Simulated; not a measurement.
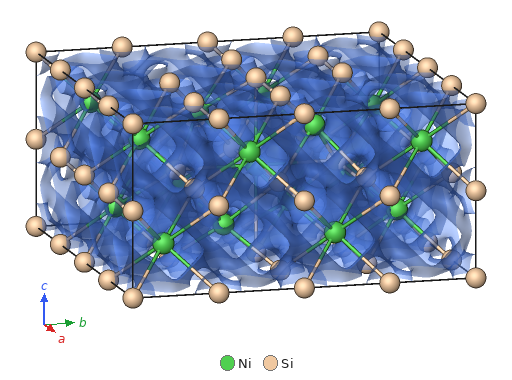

*Si₃₁Ni₁₇. Isosurface of the electron localisation function at 0.55 (blue), seen slightly off an axis. Core shells and regions of very low density are left out. Sticks mark near contacts.*

Space group P-42m; a generated structure, not necessarily the stable one; computed without spin polarisation.

Method: DFT PBEsol, scalar-relativistic, plane waves, PAW.

Input

```
crystal:
  lattice:
    - [10.862, 0.0, 0.0]
    - [0.0, 10.862, 0.0]
    - [0.0, 0.0, 5.431]
  atoms:
    - { symbol: Ni, position: [0.0, 0.0, 0.0] }
    - { symbol: Ni, position: [0.0, 0.5, 0.0] }
    - { symbol: Ni, position: [0.5, 0.0, 0.0] }
    - { symbol: Ni, position: [0.5, 0.5, 0.0] }
    - { symbol: Ni, position: [0.0, 0.25, 0.5] }
    - { symbol: Ni, position: [0.0, 0.75, 0.5] }
    - { symbol: Ni, position: [0.5, 0.25, 0.5] }
    - { symbol: Ni, position: [0.5, 0.75, 0.5] }
    - { symbol: Ni, position: [0.25, 0.0, 0.5] }
    - { symbol: Ni, position: [0.25, 0.5, 0.5] }
    - { symbol: Ni, position: [0.75, 0.0, 0.5] }
    - { symbol: Ni, position: [0.75, 0.5, 0.5] }
    - { symbol: Ni, position: [0.25, 0.25, 0.0] }
    - { symbol: Ni, position: [0.25, 0.75, 0.0] }
    - { symbol: Ni, position: [0.75, 0.25, 0.0] }
    - { symbol: Ni, position: [0.75, 0.75, 0.0] }
    - { symbol: Si, position: [0.125, 0.125, 0.25] }
    - { symbol: Si, position: [0.125, 0.625, 0.25] }
    - { symbol: Si, position: [0.625, 0.125, 0.25] }
    - { symbol: Si, position: [0.625, 0.625, 0.25] }
    - { symbol: Si, position: [0.375, 0.375, 0.75] }
    - { symbol: Si, position: [0.375, 0.875, 0.75] }
    - { symbol: Si, position: [0.875, 0.375, 0.75] }
    - { symbol: Si, position: [0.875, 0.875, 0.75] }
    - { symbol: Si, position: [0.125, 0.375, 0.75] }
    - { symbol: Si, position: [0.125, 0.875, 0.75] }
    - { symbol: Si, position: [0.625, 0.375, 0.75] }
    - { symbol: Si, position: [0.625, 0.875, 0.75] }
    - { symbol: Si, position: [0.375, 0.125, 0.25] }
    - { symbol: Si, position: [0.375, 0.625, 0.25] }
    - { symbol: Si, position: [0.875, 0.125, 0.25] }
    - { symbol: Si, position: [0.875, 0.625, 0.25] }
    - { symbol: Si, position: [0.375, 0.125, 0.75] }
    - { symbol: Si, position: [0.375, 0.625, 0.75] }
    - { symbol: Si, position: [0.875, 0.125, 0.75] }
    - { symbol: Si, position: [0.875, 0.625, 0.75] }
    - { symbol: Si, position: [0.125, 0.375, 0.25] }
    - { symbol: Si, position: [0.125, 0.875, 0.25] }
    - { symbol: Si, position: [0.625, 0.375, 0.25] }
    - { symbol: Si, position: [0.625, 0.875, 0.25] }
    - { symbol: Si, position: [0.375, 0.375, 0.25] }
    - { symbol: Si, position: [0.375, 0.875, 0.25] }
    - { symbol: Si, position: [0.875, 0.375, 0.25] }
    - { symbol: Si, position: [0.875, 0.875, 0.25] }
    - { symbol: Si, position: [0.125, 0.125, 0.75] }
    - { symbol: Si, position: [0.125, 0.625, 0.75] }
    - { symbol: Si, position: [0.625, 0.125, 0.75] }
    - { symbol: Ni, position: [0.625, 0.625, 0.75] }
scf:
  occupations: { method: methfessel_paxton, width: 0.1 }
output:
  forces: true
  stress: true
  eigenvalues: true
  write_density: true
  write_potential: true
  elf: true
  volumetric_format: npy
kpoints:
  mp_grid: { grid: [4, 4, 6] }
hamiltonian:
  xc: pbesol
relax:
  f_tol: 0.01
  adjacent_minimum: "off"
  cell: { stress_tol: 0.05, fix: [shape] }
```

Run with:

```sh
dft run input.yaml --threads 4 --pin off --max-ram 10240MiB --backend cpu --events-out ev --progress --plain --runs-dir out
```

Below, planes, directions and counts refer to the conventional cell (a = 10.74 Å, b = 10.74 Å, c = 5.37 Å, α = 90.00°, β = 90.00°, γ = 90.00°).

The fields are those of the relaxed geometry.

> What do the ELF domains correspond to?

The ELF exceeds this value in one network that runs through the whole crystal, counted in one cell of 48 atoms. Regions shared between cells count once.

Values along some short contacts:
Si–Ni (2.23 Å): the ELF peaks at about 0.80 in the valence shell of Si, 0.8 Å from its nucleus, and is about 0.55 at the midpoint. Si–Ni (2.28 Å): the ELF peaks at about 0.80 in the valence shell of Si, 0.9 Å from its nucleus, and is about 0.55 at the midpoint.

Run time: the PBEsol cell relaxation behind this (48 atoms in its input) took 13 min of wall time on 4 threads of Intel Xeon Platinum 8375C (Ice Lake), with a peak memory of 5 GiB. The host was shared, and the program was a development build.
